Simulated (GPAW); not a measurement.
# Property calculation of AlNH2F2

AlNH2F2, SMILES [NH2][Al]([F])[F], computed with HCTH407/dz(dzp), scalar-relativistic datasets + spin-orbit (GPAW 26.7.0).

The geometry comes from this level: GFN2-xTB.

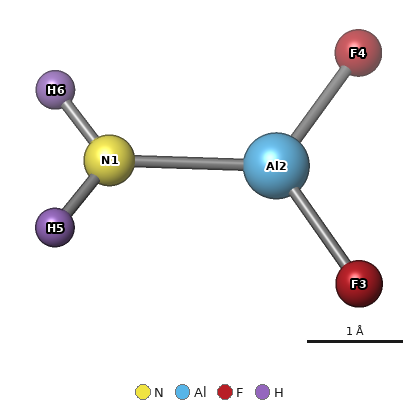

Figure 1. The input geometry (ball-and-stick view, seen at a tilt; atoms are numbered from 1 in the order of the input). Sticks mark near contacts. Bond lengths as drawn: Al–F 1.64 Å, Al–N 1.76 Å and H–N 1.01 Å.

Input file (run.py)
```python
import numpy as np
from ase import Atoms
from ase.units import Debye
from gpaw import GPAW, setup_paths
from gpaw.atom.configurations import parameters
from gpaw.atom.generator import Generator
from gpaw.spinorbit import soc_eigenstates
from gpaw.utilities.adjust_cell import adjust_cell

# Geometry
atoms = Atoms(['N', 'Al', 'F', 'F', 'H', 'H'],
    positions=[[ -0.370380,   0.895360,  -0.148750],
               [  0.298980,  -0.711860,   0.117750],
               [  1.474720,  -0.994470,   1.230890],
               [ -0.217980,  -2.018960,  -0.733990],
               [ -0.093620,   1.723030,   0.353550],
               [ -1.091720,   1.106910,  -0.819450]])
adjust_cell(atoms, 4.5, h=0.16)

# Generate the setups first
for symbol in ['Al', 'F', 'H', 'N']:
    Generator(symbol, xcname='HCTH407', scalarrel=True, nofiles=True, txt=None).run(**parameters[symbol])
setup_paths.insert(0, '.')

# GPAW settings
calculator = GPAW(mode='lcao',
                  basis='dz(dzp)',
                  h=0.16,
                  xc='HCTH407',
                  mixer={'name': 'msr1', 'beta': 0.1, 'nmaxold': 3, 'weight': 100.0},
                  maxiter=60,
                  symmetry='off',
                  txt='molecule.txt')
atoms.calc = calculator

energy = atoms.get_potential_energy()
print(f'Energy: {energy:.5f} eV')
forces = atoms.get_forces()
print('Forces (eV/Ang)')
for symbol, f in zip(atoms.symbols, forces):
    print(f'{symbol:2} {f[0]:9.4f} {f[1]:9.4f} {f[2]:9.4f}')
dipole = atoms.get_dipole_moment() / Debye
print(f'Dipole: {np.linalg.norm(dipole):.3f} D')
homo, lumo = calculator.get_homo_lumo()
print(f'HOMO                    {homo:.3f} eV')
print(f'LUMO                    {lumo:.3f} eV')
print(f'Gap                     {lumo - homo:.3f} eV')

soc = soc_eigenstates(calculator)
soc_levels = soc.eigenvalues()[0]
print('Levels with spin-orbit coupling (eV):')
print(soc_levels.round(3))
```

Run as:
```bash
OMP_NUM_THREADS=1 python run.py
```

Output
```
Energy: -26.97176 eV
Forces (eV/Ang)
N     0.1997   -0.5574    0.1332
Al   -0.7276    1.7741   -0.2839
F     1.6058   -0.2392    1.5251
F    -0.7849   -1.7888   -1.2731
H     0.1819    0.6330    0.3416
H    -0.5210    0.2047   -0.4789
Dipole: 3.192 D
HOMO                    -6.769 eV
LUMO                    -1.219 eV
Gap                     5.550 eV
Levels with spin-orbit coupling (eV):
[-29.258 -29.258 -29.012 -29.012 -21.574 -21.574 -12.76  -12.76  -11.993
 -11.993 -10.677 -10.677 -10.328 -10.328  -9.921  -9.921  -9.529  -9.529
  -9.341  -9.341  -9.185  -9.185  -6.769  -6.769  -1.219  -1.219  -0.557
  -0.557   1.358   1.358   1.511   1.511   3.112   3.112   3.826   3.826]
```

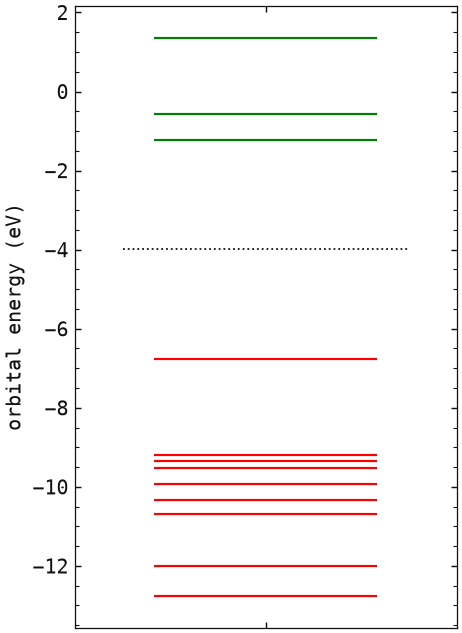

Figure 2. Orbital energies near the frontier; the dotted line parts filled from empty levels, and levels within 0.02 eV of each other stand side by side. Highest filled −6.77 eV, lowest empty −1.22 eV, 5.55 eV apart.

Results in brief

```csv
quantity,value
outcome,converged
energy relative to the program's reference atoms,−26.9718 eV
basis functions,36
largest force,2.332 eV/Å
HOMO,−6.77 eV
LUMO,−1.22 eV
dipole moment,3.19 D
hardware,"1 thread of Arm Neoverse V1, 24 GiB of memory available, shared host"
wall time,19 s
peak memory,0.77 GiB
```

Settings chosen away from the usual ones: mixer set to msr1; beta set to 0.1; nmaxold set to 3; weight set to 100.0. Further notes kept with the run: datasets made with stock radii, not tested.
